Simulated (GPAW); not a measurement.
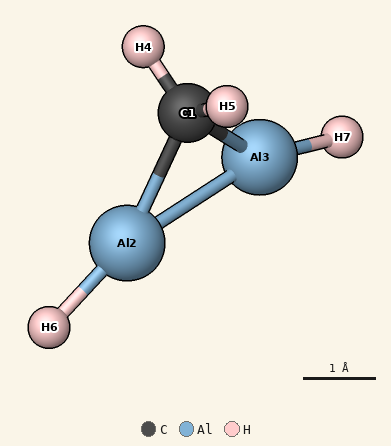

Figure 1. The input geometry (ball-and-stick view, seen at a tilt; atoms are numbered from 1 in the order of the input). Sticks mark near contacts.

# Run report: CH₄Al₂, atomisation calculation

System: CH₄Al₂, SMILES [CH2]1[AlH][AlH]1.
Method: HCTH407/real-space grid, RKS, scalar-relativistic datasets (GPAW 26.7.0).

The geometry comes from this level: GFN2-xTB.

**Input file (calc.py)**
```python
from ase import Atoms
from ase.io import read
from gpaw import GPAW, setup_paths
from gpaw.atom.configurations import parameters
from gpaw.atom.generator import Generator

# Geometry
mol = read('mol.xyz')
mol.set_cell([9.0, 9.0, 9.0])
mol.center()

# No datasets are shipped for this functional: make them
for symbol in ['Al', 'C', 'H']:
    Generator(symbol, xcname='HCTH407', scalarrel=True, nofiles=True, txt=None).run(**parameters[symbol])
setup_paths.insert(0, '.')

# GPAW settings
calc = GPAW(mode='fd',
            h=0.18,
            xc='HCTH407',
            nbands=-10,
            mixer={'name': 'msr1', 'beta': 0.25, 'nmaxold': 10, 'weight': 20.0},
            maxiter=80,
            symmetry='off',
            txt='mol.txt')
mol.calc = calc

xcs = ['GGA_XC_XLYP', 'MGGA_X_R2SCAN+MGGA_C_R2SCAN', 'revTPSS', 'GGA_X_B88+GGA_C_PW91']
e = mol.get_potential_energy()
e_mol = {'HCTH407': e}
for xc in xcs:
    e_mol[xc] = e + calc.get_xc_difference(xc)

# Free atoms in the same box, Hund's rule
e_atom = {}
for symbol in sorted(set(mol.symbols)):
    atom = Atoms(symbol, cell=mol.cell, pbc=mol.pbc)
    atom.center()
    atom.calc = GPAW(mode='fd',
                     hund=True,
                     h=0.18,
                     mixer={'name': 'msr1', 'beta': 0.25, 'nmaxold': 10, 'weight': 20.0},
                     symmetry='off',
                     maxiter=150,
                     xc='HCTH407',
                     txt=f'{symbol}_atom.txt')
    e = atom.get_potential_energy()
    e_atom[symbol] = {'HCTH407': e}
    for xc in xcs:
        e_atom[symbol][xc] = e + atom.calc.get_xc_difference(xc)

atomisation = {xc: sum(e_atom[x][xc] for x in mol.symbols) - e_mol[xc] for xc in e_mol}
for xc, de in atomisation.items():
    print(f'{xc:32} {de:9.3f} eV')
```

**File mol.xyz**
```
7

C     -0.666880     0.040400    -0.634040
Al    -0.040630     0.853540     1.158530
Al     1.098710    -0.915640    -0.154930
H     -1.610180    -0.538360    -0.672060
H     -0.718300     0.676980    -1.538810
H     -0.290790     1.904730     2.371910
H      2.228060    -2.021640    -0.530590
```

Machine: 1 thread of Arm Neoverse V1, 24 GiB of memory available, shared host.

Command:
```bash
python3 -u calc.py | tee calc.out
```

**What the program printed**
```
HCTH407                             19.298 eV
GGA_XC_XLYP                         19.325 eV
MGGA_X_R2SCAN+MGGA_C_R2SCAN         20.017 eV
revTPSS                             20.199 eV
GGA_X_B88+GGA_C_PW91                19.548 eV
```

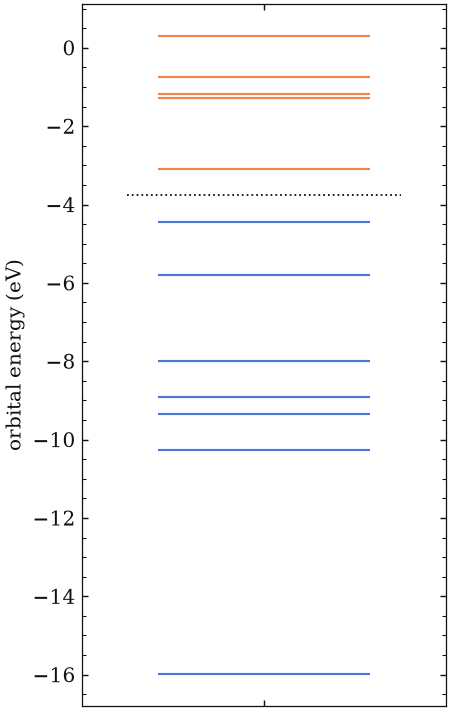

Figure 2. Orbital energies near the frontier; the dotted line parts filled from empty levels, and levels within 0.02 eV of each other stand side by side. Highest filled −4.44 eV, lowest empty −3.09 eV, 1.35 eV apart.

**Summary**

| quantity | value |
| --- | --- |
| outcome | converged |
| energy relative to the program's reference atoms | −25.5871 eV |
| atomisation energy | 19.298 eV |
| HOMO | −4.44 eV |
| LUMO | −3.09 eV |
| dipole moment | 0.85 D |
| wall time | 83 s |
| peak memory | 1.1 GiB |

Settings chosen away from the usual ones: nbands set to -10; vacuum set to 2.5 (from 5.0); mixer set to msr1; beta set to 0.25; nmaxold set to 10; weight set to 20.0. Further notes kept with the run: datasets made with stock radii, not tested.
